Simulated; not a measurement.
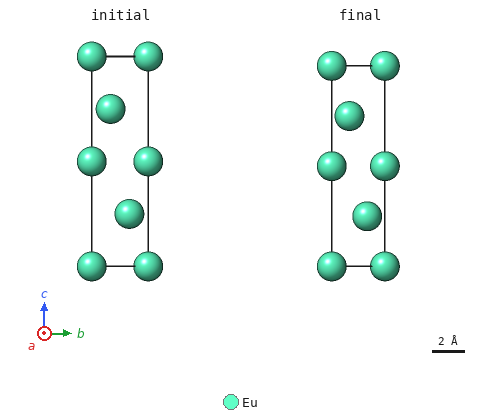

The structure of a crystal of Eu (built on the dhcp type) (coarse preliminary run) before (left) and after (right) a relaxation, at one scale.

Style: spheres-only. Shown: the cell of the calculation, along the a axis.

Method: DFT PBE, scalar-relativistic, plane waves, PAW.

Input
```yaml
crystal:
  lattice:
    - [4.1275682004, 0.0, 0.0]
    - [-2.0637841002, 3.5745789174, 0.0]
    - [0.0, 0.0, 13.2804780558]
  atoms:
    - { symbol: Eu, position: [0.0, 0.0, 0.0], spin: 7.0 }
    - { symbol: Eu, position: [0.0, 0.0, 0.5], spin: 7.0 }
    - { symbol: Eu, position: [0.3333333333, 0.6666666667, 0.25], spin: 7.0 }
    - { symbol: Eu, position: [0.6666666667, 0.3333333333, 0.75], spin: 7.0 }
basis:
  ecutwfc: 600
  ecutrho_ratio: 5
kpoints:
  mp_grid: { grid: [6, 6, 2] }
hamiltonian:
  xc: pbe
scf:
  occupations: { method: gaussian, width: 0.05 }
output:
  forces: true
  stress: true
  eigenvalues: true
  populations: true
magnetization:
  spin_polarized: true
relax:
  f_tol: 0.03
  max_steps: 60
  cell: { stress_tol: 0.3 }
```

Describe what moved and what it gained.

Answer. The atoms keep their places relative to the cell (all moves are under 0.005 Å). The drawn cell changes as follows: a = b 4.128 → 3.882 Å (−5.9 %), c 13.280 → 12.685 Å (−4.5 %); the volume changes by −15.5 %. Near-neighbour distances that change, for instance: Eu1–Eu1 4.128 → 3.882 Å, Eu1–Eu3 4.087 → 3.883 Å. The space group stays P6_3/mmc (No. 194). After 2 accepted moves (3 points after the start) the energy has fallen by 0.158 eV per cell of the calculation. All forces vanish by symmetry, so only the cell relaxes. The pressure goes from −1.66 to 0.16 GPa. The SCF was repeated once at an unchanged geometry on a basis and grid sized afresh for the cell, which shifted the energy by 0.6 meV per cell of the calculation at most. The run took of the order of 4 core-minutes on a shared host.

Limits of the set-up: 4f states are treated without a Hubbard U.
